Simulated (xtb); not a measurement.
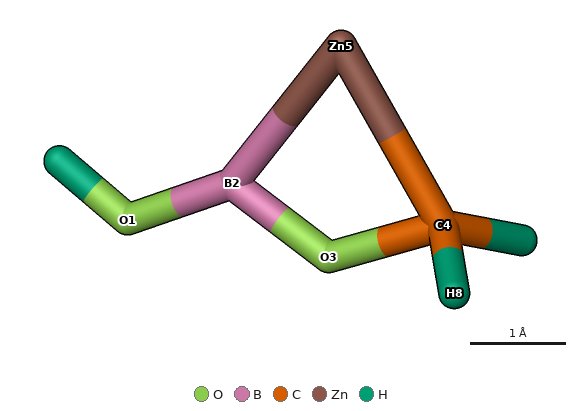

Fig. 1: The structure as given in the input (stick view, seen at a tilt; atoms are numbered from 1 in the order of the input). Sticks mark near contacts. Bond lengths as drawn: B–O 1.30 to 1.34 Å, B–Zn 2.14 Å, C–H 1.09 to 1.10 Å, C–O 1.42 Å, C–Zn 2.18 Å and H–O 0.95 Å.

## CH$_{3}$BO$_{2}$Zn: energy and gradient calculation

- system: CH$_{3}$BO$_{2}$Zn
- method: GFN1-xTB (xtb 6.7.1)

The geometry comes from this level: GFN2-xTB.

## Input file (mol.xyz)
```
8
CH3BO2Zn
O     -0.19999000     1.51136000     1.59545000
B     -0.12141000     0.82378000     0.44367000
O      0.11513000    -0.45405000     0.37724000
C      0.18799000    -1.25112000    -0.79689000
Zn    -0.20905000     0.69761000    -1.68845000
H     -0.36530000     2.44959000     1.57620000
H     -0.57335000    -2.03380000    -0.70922000
H      1.16599000    -1.74337000    -0.79800000
```

Machine: 1 thread of Arm Neoverse V2, 24 GiB of memory available, shared host.

Launch command:
```bash
xtb mol.xyz -u 0 --gfn1 --json --grad | tee out.txt
```

## The program's output
```
* xtb version 6.7.1
   ID    Z sym.   atoms
    1    8 O      1, 3
    2    5 B      2
    3    6 C      4
    4   30 Zn     5
    5    1 H      6-8

           -------------------------------------------------
          |                Calculation Setup                |
           -------------------------------------------------

          program call               : xtb mol.xyz -u 0 --gfn1 --json --grad
          coordinate file            : mol.xyz
          omp threads                :                     1

########################################################################
[WARNING] Please study the warnings concerning your input carefully
-1- prog_main_parseArguments: The use of '--gfn1' is discouraged, please use '--gfn 1' next time
########################################################################

           -------------------------------------------------
          |                 G F N 1 - x T B                 |
           -------------------------------------------------

      * Hamiltonian:
        H0-scaling (s, p, d)           1.850000    2.250000    2.000000
        zeta-weighting                 0.000000
      * Dispersion:
        s8                             2.400000
        a1                             0.630000
        a2                             5.000000
        s9                             0.000000
      * Repulsion:
        kExp                           1.500000
        rExp                           1.000000
      * Coulomb:
        alpha                          2.000000
        third order                    atomic
        anisotropic                    false
      * Halogen bond correction:
        rad-scale                      1.300000
        damping                        0.440000

          ...................................................
          :                      SETUP                      :
          :.................................................:
          :  # basis functions                  26          :
          :  # atomic orbitals                  26          :
          :  # shells                           16          :
          :  # electrons                        24          :
          :  # halogen bonds                     0          :
          :  max. iterations                   250          :
          :  Hamiltonian                  GFN1-xTB          :
          :  restarted?                      false          :
          :  GBSA solvation                  false          :
          :  PC potential                    false          :
          :  electronic temp.          300.0000000     K    :
          :  accuracy                    1.0000000          :
          :  -> integral cutoff          0.2500000E+02      :
          :  -> integral neglect         0.1000000E-07      :
          :  -> SCF convergence          0.1000000E-05 Eh   :
          :  -> wf. convergence          0.2000000E-04 e    :
          :  Broyden damping             0.4000000          :
          :  net charge                          0          :
          :  unpaired electrons                  0          :
          ...................................................

 iter      E             dE          RMSdq      gap      omega  full diag
   1    -15.3349119 -0.153349E+02  0.854E+00    2.95       0.0  T
   2    -15.4738076 -0.138896E+00  0.454E+00    2.74       1.0  T
   3    -15.4739696 -0.162024E-03  0.197E+00    3.06       1.0  T
   4    -15.4759708 -0.200114E-02  0.496E-01    2.85       1.0  T
   5    -15.4782022 -0.223141E-02  0.170E-01    2.91       1.0  T
   6    -15.4785186 -0.316371E-03  0.219E-02    2.89       1.6  T
   7    -15.4785172  0.132364E-05  0.156E-02    2.89       2.3  T
   8    -15.4785200 -0.272172E-05  0.106E-03    2.89      33.4  T
   9    -15.4785200 -0.113518E-07  0.422E-04    2.89      83.7  T
  10    -15.4785200 -0.127896E-08  0.131E-04    2.89     269.8  T
  11    -15.4785200 -0.161423E-09  0.167E-05    2.89    2121.8  T

   *** convergence criteria satisfied after 11 iterations ***

         #    Occupation            Energy/Eh            Energy/eV
      -------------------------------------------------------------
         1        2.0000           -0.7859361             -21.3864
       ...           ...                  ...                  ...
         6        2.0000           -0.5818984             -15.8343
         7        2.0000           -0.5611443             -15.2695
         8        2.0000           -0.5378608             -14.6359
         9        2.0000           -0.5369693             -14.6117
        10        2.0000           -0.4508353             -12.2679
        11        2.0000           -0.4158307             -11.3153
        12        2.0000           -0.3613801              -9.8337 (HOMO)
        13                         -0.2550509              -6.9403 (LUMO)
        14                         -0.2015961              -5.4857
        15                         -0.1212855              -3.3003
        16                         -0.0968156              -2.6345
        17                         -0.0896777              -2.4403
       ...                                ...                  ...
        26                          0.7624664              20.7478
      -------------------------------------------------------------
                  HL-Gap            0.1063292 Eh            2.8934 eV
             Fermi-level           -0.3082155 Eh           -8.3870 eV

 SCC (total)                   0 d,  0 h,  0 min,  0.004 sec
 SCC setup                      ...        0 min,  0.000 sec (  1.382%)
 Dispersion                     ...        0 min,  0.000 sec (  0.663%)
 classical contributions        ...        0 min,  0.000 sec (  0.139%)
 integral evaluation            ...        0 min,  0.001 sec ( 21.341%)
 iterations                     ...        0 min,  0.001 sec ( 37.384%)
 molecular gradient             ...        0 min,  0.001 sec ( 37.080%)
 printout                       ...        0 min,  0.000 sec (  1.732%)

         :::::::::::::::::::::::::::::::::::::::::::::::::::::
         ::                     SUMMARY                     ::
         :::::::::::::::::::::::::::::::::::::::::::::::::::::
         :: total energy             -15.362470949293 Eh    ::
         :: gradient norm              0.048473758794 Eh/a0 ::
         :: HOMO-LUMO gap              2.893365147511 eV    ::
         ::.................................................::
         :: SCC energy               -15.478519970184 Eh    ::
         :: -> electrostatic           0.065199589051 Eh    ::
         :: repulsion energy           0.118204089900 Eh    ::
         :: dispersion energy         -0.002155069010 Eh    ::
         :: halogen bond corr.         0.000000000000 Eh    ::
         :: add. restraining           0.000000000000 Eh    ::
         :: total charge              -0.000000000000 e     ::
         :::::::::::::::::::::::::::::::::::::::::::::::::::::

           -------------------------------------------------
          |                Property Printout                |
           -------------------------------------------------

    * Orbital Energies and Occupations

         #    Occupation            Energy/Eh            Energy/eV
      -------------------------------------------------------------
         1        2.0000           -0.7859361             -21.3864
         2        2.0000           -0.7821005             -21.2820
         3        2.0000           -0.6718345             -18.2815
         4        2.0000           -0.6145075             -16.7216
         5        2.0000           -0.5905274             -16.0691
         6        2.0000           -0.5818984             -15.8343
         7        2.0000           -0.5611443             -15.2695
         8        2.0000           -0.5378608             -14.6359
         9        2.0000           -0.5369693             -14.6117
        10        2.0000           -0.4508353             -12.2679
        11        2.0000           -0.4158307             -11.3153
        12        2.0000           -0.3613801              -9.8337 (HOMO)
        13                         -0.2550509              -6.9403 (LUMO)
        14                         -0.2015961              -5.4857
        15                         -0.1212855              -3.3003
        16                         -0.0968156              -2.6345
        17                         -0.0896777              -2.4403
        18                         -0.0160423              -0.4365
        19                          0.0348206               0.9475
        20                          0.0831458               2.2625
        21                          0.2788066               7.5867
        22                          0.2921384               7.9495
        23                          0.3452863               9.3957
       ...                                ...                  ...
        26                          0.7624664              20.7478
      -------------------------------------------------------------
                  HL-Gap            0.1063292 Eh            2.8934 eV
             Fermi-level           -0.3082155 Eh           -8.3870 eV

  Mulliken/CM5 charges         n(s)   n(p)   n(d)
     1     -0.54043 -0.68050   1.667  4.873  0.000
     2      0.50530  0.33439   0.887  1.607  0.000
     3     -0.39621 -0.42709   1.654  4.742  0.000
     4      0.00352 -0.08718   1.042  2.955  0.000
     5      0.05833  0.18661   1.554  0.387  0.000
     6      0.34347  0.52799   0.657  0.000  0.000
     7      0.01292  0.07278   0.987  0.000  0.000
     8      0.01311  0.07300   0.987  0.000  0.000

Wiberg/Mayer (AO) data.
largest (>0.10) Wiberg bond orders for each atom

 ---------------------------------------------------------------------------
     #   Z sym  total        # sym  WBO       # sym  WBO       # sym  WBO
 ---------------------------------------------------------------------------
     1   8      2.125 --     2      1.134     6      0.861
     2   5      3.224 --     3      1.266     1      1.134     5      0.565
                             4      0.210
     3   8      2.358 --     2      1.266     4      0.910     5      0.105
     4   6      3.684 --     8      0.967     7      0.966     3      0.910
                             5      0.578     2      0.210
     5  30      1.331 --     4      0.578     2      0.565     3      0.105
     6   1      0.906 --     1      0.861
     7   1      1.019 --     4      0.966
     8   1      1.019 --     4      0.967
 ---------------------------------------------------------------------------

Topologies differ in total number of bonds
Writing topology from bond orders to xtbtopo.mol

 dipole moment from electron density (au)
     X       Y       Z
  -0.2332   1.1423  -0.4832  total (Debye):    3.208

           -------------------------------------------------
          | TOTAL ENERGY              -15.362470949293 Eh   |
          | GRADIENT NORM               0.048473758794 Eh/α |
          | HOMO-LUMO GAP               2.893365147511 eV   |
           -------------------------------------------------

------------------------------------------------------------------------
------------------------------------------------------------------------
 total:
 *  cpu-time:     0 d,  0 h,  0 min,  0.007 sec
 * ratio c/w:     1.000 speedup
 SCF:
 *  cpu-time:     0 d,  0 h,  0 min,  0.004 sec
 * ratio c/w:     1.000 speedup
```

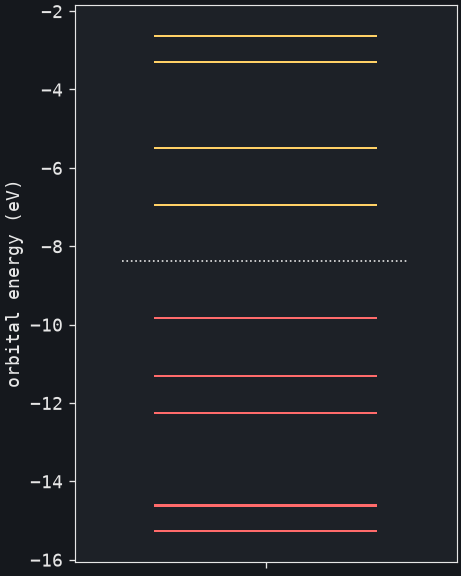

Fig. 2: Orbital energies near the frontier; the dotted line parts filled from empty levels, and levels within 0.02 eV of each other stand side by side. Highest filled −9.83 eV, lowest empty −6.94 eV, 2.89 eV apart.

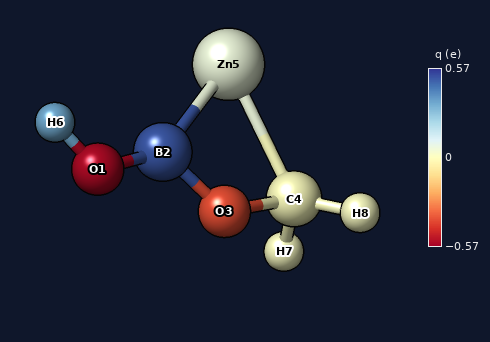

Fig. 3: Mulliken charges, as the colour of each atom (ball-and-stick view, seen at a tilt; atoms are numbered from 1 in the order of the input). By element: O −0.54 to −0.40, B +0.51, C 0.00, Zn +0.06 and H +0.01 to +0.34 e.

## Summary

```json
{"quantity": "outcome", "value": "converged"}
{"quantity": "electrons treated", "value": "24"}
{"quantity": "total energy", "value": "−15.362471 hartree"}
{"quantity": "dispersion energy", "value": "−0.002155 hartree"}
{"quantity": "basis functions", "value": "26"}
{"quantity": "largest force", "value": "1.657 eV/Å"}
{"quantity": "HOMO", "value": "−9.83 eV"}
{"quantity": "LUMO", "value": "−6.94 eV"}
{"quantity": "dipole moment", "value": "3.21 D"}
{"quantity": "peak memory", "value": "0.076 GiB"}
```
